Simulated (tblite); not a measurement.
## C2F3O2 (charge −1): geometry relaxation

C2F3O2 (trifluoroacetate), charge −1, computed with GFN2-xTB geometry optimisation, gas phase (tblite 0.8.0).

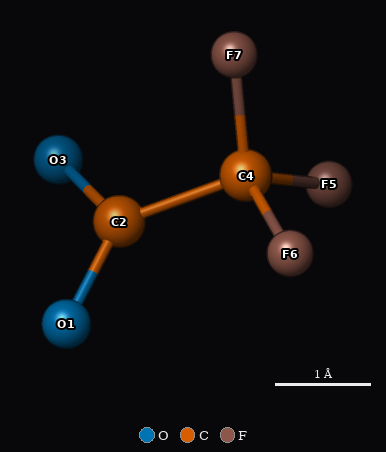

The structure as given in the input (ball-and-stick view, seen at a tilt; atoms are numbered from 1 in the order of the input).

The input
```
{"job": {"xc": "GFN2-xTB", "basis": "xTB", "kind": "relax"}, "charge": -1, "multiplicity": 1}
O      1.368700    -1.196500    -0.574300
C      0.807200    -0.073200    -0.232500
O      1.643000     1.038200    -0.038800
C     -0.642300     0.042200     0.082000
F     -0.726200     0.397400     1.478700
F     -1.272500    -1.196300    -0.147500
F     -1.164500     1.007900    -0.675900
```

The first line tells a small driver script what to run in tblite; the rest is the geometry in Å.

Run as:
```bash
OMP_NUM_THREADS=1 python <driver script> task.json out
```

Log
```
step      E/eV     max force
  0    -729.85979    8.609
  1    -731.18301    1.622
  2    -731.30090    2.606
  3    -731.39771    0.954
  4    -731.41885    0.351
  5    -731.42586    0.268
  6    -731.43386    0.366
  7    -731.43870    0.309
  8    -731.44121    0.118
  9    -731.44199    0.079
 10    -731.44231    0.045
 11    -731.44243    0.032
 12    -731.44249    0.021
 13    -731.44254    0.027
 14    -731.44261    0.032
 15    -731.44267    0.028
 16    -731.44271    0.023
 17    -731.44275    0.017
 18    -731.44277    0.019
 19    -731.44279    0.010
 20    -731.44279    0.005
 21    -731.44279    0.004
 22    -731.44279    0.004
```

Trajectory as extended XYZ (Å, eV, eV/Å), 12 frames, from step=0 to step=22
```
7
Properties=species:S:1:pos:R:3:forces:R:3 step=0 energy=-729.85979
O     1.3687   -1.1965   -0.5743   -2.6450   3.0290   0.8930
C     0.8072   -0.0732   -0.2325    8.5400   1.0630  -0.2150
O     1.6430    1.0382   -0.0388   -4.8200  -4.5470  -0.7980
C    -0.6423    0.0422    0.0820    0.7690  -0.6530   1.1010
F    -0.7262    0.3974    1.4787   -0.9130  -0.6770  -2.2950
F    -1.2725   -1.1963   -0.1475    0.0620   2.1930   0.6760
F    -1.1645    1.0079   -0.6759   -0.9930  -0.4080   0.6380
7
Properties=species:S:1:pos:R:3:forces:R:3 step=2 energy=-731.30090
O     1.3272   -1.1713   -0.5689   -0.1290   0.1250  -0.0710
C     0.9619   -0.0465   -0.2287   -0.1080  -2.5770  -0.3750
O     1.5570    0.9726   -0.0514    0.9090   2.1390   0.2960
C    -0.6144    0.0300    0.1055    0.6800   0.0350  -0.1280
F    -0.7536    0.3793    1.4213   -0.6860  -0.2300  -0.5180
F    -1.2732   -1.1405   -0.1284   -0.1710   0.7550   0.3880
F    -1.1917    0.9961   -0.6576   -0.4940  -0.2480   0.4080
7
Properties=species:S:1:pos:R:3:forces:R:3 step=4 energy=-731.41885
O     1.3278   -1.1918   -0.5798    0.2740   0.2200   0.0050
C     0.9912   -0.0694   -0.2263    0.1140  -0.0700  -0.0860
O     1.5569    1.0022   -0.0495    0.1680  -0.2550  -0.1020
C    -0.5839    0.0319    0.1020   -0.0390   0.1310  -0.1610
F    -0.7838    0.3688    1.3966   -0.2890  -0.0030   0.1000
F    -1.2815   -1.1070   -0.1116   -0.1330   0.0380   0.1080
F    -1.2135    0.9849   -0.6397   -0.0950  -0.0620   0.1360
7
Properties=species:S:1:pos:R:3:forces:R:3 step=6 energy=-731.43386
O     1.3473   -1.1884   -0.5833    0.1010   0.0730  -0.0030
C     0.9993   -0.0718   -0.2298    0.1080  -0.1090  -0.0860
O     1.5697    0.9934   -0.0551    0.1840   0.0360  -0.0320
C    -0.5836    0.0383    0.0945   -0.1840  -0.1300   0.2880
F    -0.8052    0.3677    1.3996   -0.0730  -0.0030  -0.1000
F    -1.2910   -1.1014   -0.1034   -0.0360   0.0010   0.0020
F    -1.2231    0.9818   -0.6307   -0.1010   0.1320  -0.0700
7
Properties=species:S:1:pos:R:3:forces:R:3 step=8 energy=-731.44121
O     1.3662   -1.1857   -0.5871   -0.0550  -0.0390  -0.0200
C     1.0112   -0.0739   -0.2348    0.1080   0.0200   0.0090
O     1.5867    0.9877   -0.0611    0.0340   0.0650  -0.0110
C    -0.5912    0.0377    0.1006   -0.0610  -0.0470   0.0900
F    -0.8245    0.3675    1.3994    0.0020   0.0300   0.0150
F    -1.3006   -1.0992   -0.0979   -0.0240  -0.0660  -0.0460
F    -1.2344    0.9855   -0.6273   -0.0030   0.0370  -0.0370
7
Properties=species:S:1:pos:R:3:forces:R:3 step=10 energy=-731.44231
O     1.3666   -1.1863   -0.5885   -0.0350  -0.0020  -0.0080
C     1.0177   -0.0735   -0.2352    0.0240   0.0220   0.0170
O     1.5908    0.9891   -0.0627    0.0050   0.0030  -0.0150
C    -0.5947    0.0361    0.1044    0.0120   0.0110  -0.0270
F    -0.8278    0.3689    1.4007   -0.0220   0.0130   0.0370
F    -1.3033   -1.1017   -0.0990   -0.0060  -0.0150  -0.0160
F    -1.2360    0.9870   -0.6280    0.0210  -0.0320   0.0130
7
Properties=species:S:1:pos:R:3:forces:R:3 step=12 energy=-731.44249
O     1.3648   -1.1864   -0.5891   -0.0090   0.0100  -0.0020
C     1.0198   -0.0729   -0.2346   -0.0190   0.0010   0.0020
O     1.5921    0.9899   -0.0637    0.0120  -0.0050  -0.0110
C    -0.5949    0.0360    0.1047    0.0100   0.0020   0.0110
F    -0.8294    0.3696    1.4021   -0.0200  -0.0050   0.0010
F    -1.3037   -1.1026   -0.1000    0.0150   0.0110  -0.0010
F    -1.2353    0.9860   -0.6277    0.0100  -0.0130   0.0010
7
Properties=species:S:1:pos:R:3:forces:R:3 step=14 energy=-731.44261
O     1.3629   -1.1859   -0.5898    0.0010  -0.0010  -0.0020
C     1.0197   -0.0722   -0.2340   -0.0150  -0.0080  -0.0070
O     1.5939    0.9900   -0.0654    0.0040   0.0000  -0.0030
C    -0.5941    0.0361    0.1058   -0.0030  -0.0040   0.0320
F    -0.8323    0.3697    1.4032   -0.0110  -0.0100  -0.0120
F    -1.3028   -1.1024   -0.1007    0.0250   0.0050   0.0060
F    -1.2340    0.9843   -0.6275    0.0000   0.0180  -0.0140
7
Properties=species:S:1:pos:R:3:forces:R:3 step=16 energy=-731.44271
O     1.3609   -1.1854   -0.5906    0.0000  -0.0100  -0.0030
C     1.0188   -0.0716   -0.2337    0.0070  -0.0050  -0.0050
O     1.5956    0.9897   -0.0673   -0.0110   0.0000   0.0020
C    -0.5935    0.0363    0.1082   -0.0070   0.0060   0.0010
F    -0.8359    0.3693    1.4042   -0.0080  -0.0020   0.0020
F    -1.3002   -1.1022   -0.1011    0.0190  -0.0100   0.0090
F    -1.2323    0.9836   -0.6279    0.0000   0.0220  -0.0050
7
Properties=species:S:1:pos:R:3:forces:R:3 step=18 energy=-731.44277
O     1.3597   -1.1857   -0.5912   -0.0030  -0.0040  -0.0010
C     1.0186   -0.0717   -0.2339    0.0080   0.0010   0.0010
O     1.5958    0.9895   -0.0682   -0.0060  -0.0020   0.0010
C    -0.5934    0.0369    0.1094    0.0000   0.0070  -0.0180
F    -0.8384    0.3689    1.4048   -0.0050   0.0060   0.0060
F    -1.2975   -1.1027   -0.1008    0.0040  -0.0100   0.0020
F    -1.2313    0.9845   -0.6284    0.0020   0.0020   0.0100
7
Properties=species:S:1:pos:R:3:forces:R:3 step=20 energy=-731.44279
O     1.3594   -1.1860   -0.5915   -0.0010   0.0010   0.0010
C     1.0189   -0.0719   -0.2340   -0.0010   0.0000   0.0010
O     1.5957    0.9895   -0.0684    0.0020  -0.0010   0.0000
C    -0.5935    0.0372    0.1092    0.0010  -0.0010  -0.0020
F    -0.8394    0.3690    1.4050    0.0000   0.0040  -0.0030
F    -1.2966   -1.1032   -0.1005    0.0010  -0.0020  -0.0020
F    -1.2312    0.9850   -0.6281   -0.0020  -0.0010   0.0050
7
Properties=species:S:1:pos:R:3:forces:R:3 step=22 energy=-731.44279
O     1.3593   -1.1860   -0.5914    0.0000   0.0000   0.0010
C     1.0189   -0.0719   -0.2339   -0.0020   0.0000   0.0000
O     1.5958    0.9894   -0.0684    0.0020   0.0000   0.0000
C    -0.5934    0.0372    0.1091    0.0000  -0.0010   0.0040
F    -0.8395    0.3693    1.4048    0.0010   0.0000  -0.0020
F    -1.2965   -1.1034   -0.1007    0.0020   0.0010  -0.0020
F    -1.2313    0.9850   -0.6278   -0.0030   0.0010  -0.0010
```

Summary

```csv
quantity,value
outcome,converged
total energy,−731.4428 eV
hardware,"1 CPU thread, shared host"
peak memory,0.17 GiB
```

The GFN2-xTB geometry optimisation behind this (7 atoms in its input) took 0.15 s of wall time on one thread of Intel Xeon Platinum 8488C. The machine was shared with other jobs, which can slow a run.
